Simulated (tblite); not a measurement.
## Molecular dynamics of C$_{4}$H$_{8}$O (part 1 of 2)

- system: C$_{4}$H$_{8}$O (Furan, tetrahydro-), SMILES C1CCOC1
- method: GFN2-xTB Langevin dynamics, gas phase (tblite 0.8.0)

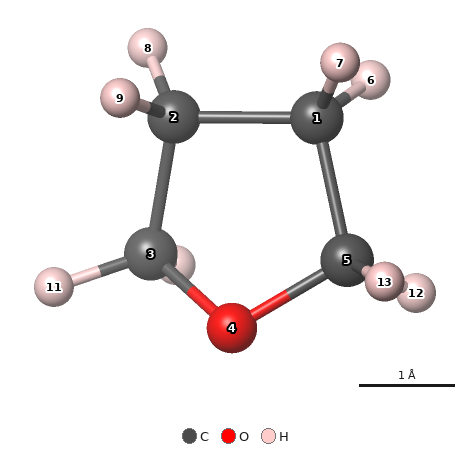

**Figure 1.** The input geometry (ball-and-stick view, seen at a tilt; atoms are numbered from 1 in the order of the input). Bond lengths as drawn: C–C 1.53 to 1.54 Å, C–H 1.09 to 1.10 Å and C–O 1.41 Å.

Input file:
```
{"job": {"dt": 1.5, "steps": 8000, "equilibration": 400, "friction": 0.005, "h_mass": 4.0, "temperature": 600, "xc": "GFN2-xTB", "basis": "xTB", "kind": "md"}, "charge": 0, "multiplicity": 1}
C      0.214108     1.929967    -0.096193
C      0.651309     2.591059     1.216364
C      0.844358     1.380016     2.131166
O      1.371698     0.375400     1.295379
C      0.708870     0.474895     0.049687
H     -0.869945     1.953553    -0.201454
H      0.653235     2.418636    -0.963205
H     -0.083151     3.292646     1.604402
H      1.602093     3.107696     1.086415
H     -0.121092     1.060447     2.553370
H      1.553802     1.545189     2.942045
H     -0.136452    -0.226767     0.020254
H      1.425648     0.188309    -0.722535
```

The first line tells a small driver script what to run in tblite; the rest is the geometry in Å.

Machine: 1 CPU thread, shared host.

Launch command:
```bash
OMP_NUM_THREADS=1 python <driver script> task.json out
```

Log:
```
t/fs     T/K   E - E0/eV
     0.0    416.8     0.0000
   525.0    676.0     0.9312
  1050.0    414.6     1.3489
  1575.0    566.9     1.0649
  2100.0    516.8     1.2389
  2625.0    484.7     0.9634
  3150.0    441.9     0.8727
  3675.0    419.7     1.4068
  4200.0    623.6     0.6304
  4725.0    889.4     0.8516
  5250.0    825.8     0.5393
  5775.0    539.4     1.4139
  6300.0    688.6     0.8963
  6825.0    758.7     0.9422
  7350.0    703.4     0.7470
  7875.0    454.0     1.1944
  8400.0    653.4     0.5927
  8925.0    621.5     0.7996
  9450.0    710.8     0.6648
  9975.0    425.5     0.6071
 10500.0    719.9     0.5253
 11025.0    392.1     0.4927
 11550.0    732.4     0.5729
 12075.0    812.3     0.7773
 12600.0    668.2     0.7828
```

Trajectory as extended XYZ (Å, eV, eV/Å), 25 frames, from step=0 to step=8400:
```
13
Properties=species:S:1:pos:R:3:forces:R:3 step=0 time_fs=0.0 energy=-454.61910 temperature=416.8
C     0.2141    1.9300   -0.0962   -0.0010   0.0010   0.0010
C     0.6513    2.5911    1.2164    0.0000   0.0010   0.0030
C     0.8444    1.3800    2.1312    0.0000   0.0000   0.0020
O     1.3717    0.3754    1.2954    0.0010   0.0010   0.0000
C     0.7089    0.4749    0.0497    0.0000  -0.0010  -0.0010
H    -0.8699    1.9536   -0.2015   -0.0010  -0.0010  -0.0020
H     0.6532    2.4186   -0.9632    0.0020   0.0010   0.0000
H    -0.0832    3.2926    1.6044   -0.0030   0.0000  -0.0010
H     1.6021    3.1077    1.0864    0.0010  -0.0010  -0.0020
H    -0.1211    1.0604    2.5534    0.0010  -0.0010   0.0010
H     1.5538    1.5452    2.9420    0.0010   0.0010   0.0000
H    -0.1365   -0.2268    0.0203   -0.0030   0.0000   0.0010
H     1.4256    0.1883   -0.7225    0.0010  -0.0010  -0.0020
13
Properties=species:S:1:pos:R:3:forces:R:3 step=350 time_fs=525.0 energy=-453.68788 temperature=676.0
C     1.0903    1.7780   -1.2806   -0.2580  -0.2840   1.1150
C    -0.1853    2.1424   -0.5697    0.1480  -0.8170   1.7790
C    -0.8498    0.7724   -0.1081    0.5140   1.8850   0.6580
O     0.1566   -0.1833   -0.2223   -0.2520  -0.5960  -0.0490
C     1.1972    0.3001   -0.9884    3.6600  -0.7410   0.2310
H     1.1258    2.0197   -2.2667   -0.5400   0.3740  -3.1680
H     1.9535    2.3177   -0.8955   -0.0110   0.0160   0.4740
H    -0.8188    2.7626   -1.1205   -1.1120   0.7120  -0.8750
H     0.1720    2.7008    0.2974   -0.6340  -0.0210   0.3700
H    -1.7700    0.5194   -0.5876   -0.4100  -0.2600  -1.4520
H    -1.2226    0.8285    0.9270    0.7020   0.1450   0.3280
H     1.5234   -0.4080   -1.8113   -1.0450   0.7720   0.2770
H     2.1694    0.3698   -0.3955   -0.7610  -1.1860   0.3130
13
Properties=species:S:1:pos:R:3:forces:R:3 step=700 time_fs=1050.0 energy=-453.27020 temperature=414.6
C     0.9530    1.2678   -1.6296    1.7710  -0.9240  -1.0160
C    -0.4816    1.0595   -2.0596   -2.4340   1.1840   0.8720
C    -0.7729   -0.4280   -1.8941    0.7060  -0.3700  -1.4020
O     0.1335   -0.8107   -0.9097   -1.4750  -2.4220   1.4940
C     1.3404   -0.2306   -0.9877   -0.7680   5.8660   1.8740
H     1.7567    1.7044   -2.3628   -1.6660  -1.4130   0.4460
H     1.0183    2.0035   -0.8877   -0.1830   0.8190   1.4500
H    -0.7421    1.3883   -3.0618    0.1730   0.1860  -0.0030
H    -1.2999    1.5509   -1.3122    2.0980  -0.4280  -1.4850
H    -0.5246   -0.9696   -2.8877   -0.5190   0.4100   1.1170
H    -1.8064   -0.6492   -1.5521    0.7580  -0.0490  -0.3180
H     2.0084   -0.6785   -1.6352    1.6780  -1.0610  -0.7320
H     1.6765    0.1615    0.1184   -0.1390  -1.7960  -2.2950
13
Properties=species:S:1:pos:R:3:forces:R:3 step=1050 time_fs=1575.0 energy=-453.55418 temperature=566.9
C     1.4412    1.4347   -1.8459   -2.2310  -3.1590  -0.9100
C     0.1039    0.8724   -1.1296    2.5170   2.4320   0.1910
C    -0.1638   -0.4231   -1.7099   -0.0760  -3.1530  -1.8410
O     1.0928   -0.8925   -2.2523   -0.1860   0.7210  -0.0920
C     2.0755    0.0413   -1.8351    0.7330  -0.7370  -1.1090
H     1.3151    1.7062   -2.9365   -0.0960   0.2710   1.5470
H     2.0325    2.0079   -1.2167    0.5380   1.6790   0.5940
H    -0.6779    1.5429   -1.1163   -1.7170   1.4920  -0.2060
H     0.4057    0.6817   -0.0951    0.0050   0.3910   0.0530
H    -0.9935   -0.7245   -2.4416    1.0680   1.2710   0.5240
H    -0.2857   -1.0822   -0.8988   -0.9210  -1.2790   1.3160
H     2.8179   -0.0755   -2.6443    0.3910   0.0660   0.7670
H     2.4539   -0.1995   -0.8048   -0.0250   0.0050  -0.8330
13
Properties=species:S:1:pos:R:3:forces:R:3 step=1400 time_fs=2100.0 energy=-453.38018 temperature=516.8
C     3.0865    1.5330   -1.6812    2.7800  -2.7990   2.2990
C     2.4845    0.6502   -0.4691    2.9010   1.6650   0.9350
C     1.6225   -0.3908   -1.0475   -0.4220   0.2100  -0.3010
O     1.4289    0.0241   -2.3573   -1.7660   1.1130  -1.6860
C     2.5351    0.8614   -2.8426   -2.3700  -2.0540  -1.6980
H     2.8402    2.5005   -1.7487   -1.6630   3.5390   0.6370
H     4.2370    1.6471   -1.6742   -1.3610  -1.0220   0.1750
H     1.9543    1.2572    0.2818    0.3210  -0.0290  -0.4270
H     3.3450    0.1503    0.0102   -0.2010   0.4540   0.2100
H     0.7769   -0.5707   -0.3788   -0.9160   0.6390  -0.7070
H     1.9955   -1.3615   -1.1719    1.5890  -1.7510   0.3970
H     2.0563    1.5830   -3.5416    0.2810  -0.5590   0.1320
H     3.0804    0.0982   -3.4106    0.8250   0.5950   0.0330
13
Properties=species:S:1:pos:R:3:forces:R:3 step=1750 time_fs=2625.0 energy=-453.65575 temperature=484.7
C     3.0386    1.4349   -1.4365    0.3430   1.5140  -1.4660
C     2.9758   -0.0108   -1.0953    1.3710  -1.3740   0.1870
C     1.7100   -0.0616   -0.2527   -1.0620  -1.0180  -0.5370
O     0.7363    0.8328   -0.8898    1.9640  -0.9200   0.4020
C     1.5170    1.8155   -1.5604    1.3700   0.9620   3.7130
H     3.3744    1.9513   -0.5425    0.3080   0.1890   0.0360
H     3.7749    1.7849   -2.2943   -1.7750  -0.9140   1.3170
H     3.8588   -0.2852   -0.4722   -0.5060   0.0180  -0.2950
H     3.0325   -0.6861   -1.9774   -0.5940   0.4380   0.4450
H     1.9650   -0.0293    0.8225   -0.2500   1.5880  -0.1900
H     1.2023   -1.0162   -0.2334   -0.2000  -0.7140  -0.6690
H     1.4412    2.6889   -0.8595   -0.1470   0.2080  -0.6680
H     1.1343    2.1239   -2.4598   -0.8200   0.0240  -2.2730
13
Properties=species:S:1:pos:R:3:forces:R:3 step=2100 time_fs=3150.0 energy=-453.74645 temperature=441.9
C     1.8624    1.2800   -1.0111   -0.1160   1.3740   2.3410
C     0.8348    0.3020   -0.5565   -1.0530  -1.5430   1.1290
C    -0.2713    1.2077    0.0387    1.8430  -0.4070   1.3320
O    -0.2377    2.3700   -0.7303    0.1710   0.3530  -0.2340
C     0.9514    2.3918   -1.5512    0.1640  -0.5340   1.7430
H     2.5657    1.6201   -0.1329   -1.2900  -0.5110  -1.6570
H     2.3387    0.7393   -1.7307    2.1370  -0.5800  -2.0880
H     1.2299   -0.6319   -0.0110   -0.6460   1.6980  -0.1780
H     0.2597   -0.1069   -1.4013    0.7320  -0.0880  -0.3460
H    -0.2136    1.4188    1.1253    0.6660   0.3280  -0.1910
H    -1.1173    0.6127   -0.0218   -2.4270  -0.5220  -0.5960
H     1.4196    3.3520   -1.5044    0.1240   0.7790   0.1820
H     0.6519    2.1991   -2.5414   -0.3060  -0.3480  -1.4380
13
Properties=species:S:1:pos:R:3:forces:R:3 step=2450 time_fs=3675.0 energy=-453.21228 temperature=419.7
C     2.9578    0.0620   -2.1093   -2.4410  -0.0080   3.7010
C     1.5889    0.2450   -1.1417    1.2600  -2.0810   0.3830
C     1.4287    1.7178   -0.9195    2.0850   0.7940  -1.2490
O     2.1199    2.2164   -2.1525   -1.2800   0.3440   0.2880
C     2.6582    1.2103   -3.0025    0.5410   0.1180  -1.0540
H     3.7852    0.2080   -1.3189   -0.8830  -0.2710  -1.7350
H     2.8164   -0.9449   -2.4716    0.7260   0.0020  -0.3210
H     1.7597   -0.3703   -0.2360    0.0180   0.5310  -0.1390
H     0.6933   -0.2226   -1.5901    0.4900   0.4860  -0.2940
H     1.9806    2.2134    0.0031   -0.9520  -1.1060  -1.6920
H     0.4121    2.0709   -1.0075   -0.2590   0.0830   0.3220
H     3.5348    1.7568   -3.3168    0.6590  -0.1560  -0.6270
H     2.1558    0.7978   -4.0427    0.0360   1.2620   2.4170
13
Properties=species:S:1:pos:R:3:forces:R:3 step=2800 time_fs=4200.0 energy=-453.98867 temperature=623.6
C     3.2420    1.0830   -1.3886    0.2670  -0.1800  -0.7310
C     1.9698    1.1665   -0.5755   -2.2890  -0.3380  -0.3740
C     1.1792   -0.0786   -1.1373    0.8110  -1.8270   0.3190
O     1.6746   -0.3187   -2.4957   -1.4310   0.5690   0.8750
C     3.0121    0.1396   -2.6298   -2.5530   2.1600   1.4110
H     3.4960    2.0529   -1.7750    0.5060   0.4300   0.1490
H     4.0378    0.6220   -0.8224    0.2940   0.3130   0.3280
H     1.3091    2.0532   -0.7886    0.8940  -0.5220  -0.1880
H     2.0864    1.1981    0.5288    0.1510  -0.5430  -0.7820
H     0.0518   -0.1494   -1.0599    1.2210   0.8460  -0.6210
H     1.4827   -1.0373   -0.6066    0.0320   0.9070   0.1170
H     3.0029    0.7136   -3.5585    0.5520  -0.3280  -0.0940
H     3.6295   -0.6853   -2.5484    1.5460  -1.4870  -0.4080
13
Properties=species:S:1:pos:R:3:forces:R:3 step=3150 time_fs=4725.0 energy=-453.76752 temperature=889.4
C     1.0573   -1.6987   -2.5329    2.0240  -0.5090   1.9810
C     1.3815   -0.3060   -2.0204    3.2530  -0.6890  -0.0670
C     1.9494   -0.4846   -0.5712   -1.3660   0.3160  -0.2270
O     2.6040   -1.7436   -0.4945   -1.2910   0.6980  -2.2760
C     2.1186   -2.4965   -1.6912    2.5110  -0.5410   0.2340
H     0.0423   -1.9271   -2.2975   -0.5220  -0.5130  -0.1760
H     1.3872   -1.7650   -3.5523   -0.6800  -0.3590  -0.4690
H     0.5650    0.3003   -2.1644   -1.5990   1.6670   0.2250
H     2.2604    0.0921   -2.6174   -0.9540  -0.2300   0.4280
H     1.0860   -0.4888    0.1458    0.5340   0.0630  -0.2320
H     2.5838    0.3891   -0.3629    0.1600  -0.5440   0.2620
H     2.0476   -3.4905   -1.2041   -1.0500   0.3170  -0.8660
H     3.0273   -2.6259   -2.4178   -1.0200   0.3260   1.1820
13
Properties=species:S:1:pos:R:3:forces:R:3 step=3500 time_fs=5250.0 energy=-454.07977 temperature=825.8
C     0.6822   -0.5478   -3.9202   -1.1550  -0.1260   1.3040
C     0.5524    0.2355   -2.5400    0.8570  -2.9390  -0.7300
C     0.4932   -0.9892   -1.5741    0.8950   0.7750   0.5590
O     1.4085   -1.8857   -2.1561    1.0130   0.0380   2.2200
C     1.1237   -1.9495   -3.4889   -2.6670  -0.2500   0.4470
H    -0.2643   -0.6579   -4.4528   -0.1940   0.3410   0.2790
H     1.3481   -0.1442   -4.6044    1.4120   1.0690  -0.9500
H    -0.3255    0.7995   -2.4880   -0.7930   1.1450   0.0490
H     1.5016    0.6831   -2.2458   -0.3810   0.5870  -0.5400
H    -0.4769   -1.4418   -1.3737   -0.3500  -0.0510  -0.5420
H     0.8974   -0.7050   -0.5877   -0.0360  -0.1430  -0.1930
H     0.2302   -2.6188   -3.4901    0.0250  -0.0250  -0.9130
H     1.9070   -2.4298   -3.9780    1.3760  -0.4220  -0.9890
13
Properties=species:S:1:pos:R:3:forces:R:3 step=3850 time_fs=5775.0 energy=-453.20525 temperature=539.4
C     1.1781   -0.3110   -3.5993   -2.1630   0.2100  -0.1590
C     1.1287    0.5745   -2.3856   -1.1340   4.3030  -0.1380
C    -0.0651    0.0543   -1.6615   -0.7560   1.8680   2.9620
O    -0.1787   -1.2585   -1.8752    0.4720  -4.0430  -1.4830
C     0.4334   -1.6805   -3.1443    3.3760   2.2800   1.0950
H     0.4982    0.1402   -4.3762    0.4110  -0.2490   0.6590
H     2.1273   -0.2162   -4.0180    1.6310  -1.0830  -0.6150
H     0.8931    1.7439   -2.6591    0.4080  -2.3870   0.0750
H     1.8998    0.7705   -1.6361    0.6930  -1.1020  -0.7750
H    -1.0606    0.4936   -1.8726    0.3720   0.5800  -0.2370
H     0.1356    0.2539   -0.5202   -0.6520  -0.5430  -1.4080
H    -0.2363   -1.8662   -3.9420   -0.9060  -0.7600  -0.1930
H     1.2755   -2.4775   -3.0315   -1.7510   0.9240   0.2170
13
Properties=species:S:1:pos:R:3:forces:R:3 step=4200 time_fs=6300.0 energy=-453.72283 temperature=688.6
C    -0.6293   -2.6571   -3.1533   -0.1860   2.0340   1.6170
C     0.8243   -2.9067   -3.4217    0.9370   1.4420  -0.4200
C     1.3535   -1.9455   -2.2473    2.0660  -2.7680   0.9700
O     0.4185   -1.9026   -1.1814    0.1820  -0.4190  -0.4810
C    -0.7261   -2.5961   -1.5887   -1.4900   1.7940  -1.0840
H    -0.7941   -1.5598   -3.3648   -0.3590  -1.2190  -0.6440
H    -1.2850   -3.3403   -3.6123   -0.9210  -0.4230  -0.4610
H     1.0929   -2.3824   -4.3670    0.0020  -0.2640   0.4150
H     1.1074   -3.9686   -3.6563   -0.0190   0.9220   1.4110
H     1.4879   -0.9660   -2.6157    0.1200   1.1020  -0.6380
H     2.3713   -2.2539   -1.7437   -1.4570   0.2200  -1.0580
H    -1.6370   -1.9859   -1.2375    0.9780  -0.7560  -0.5270
H    -0.8152   -3.5548   -1.1847    0.1450  -1.6650   0.9000
```

Cost: the tblite run behind this (13 atoms in its input) took 30 s (wall time) on one thread of Arm Neoverse V1, with a peak memory of 0.47 GiB. The machine was shared with other jobs, which can slow a run.
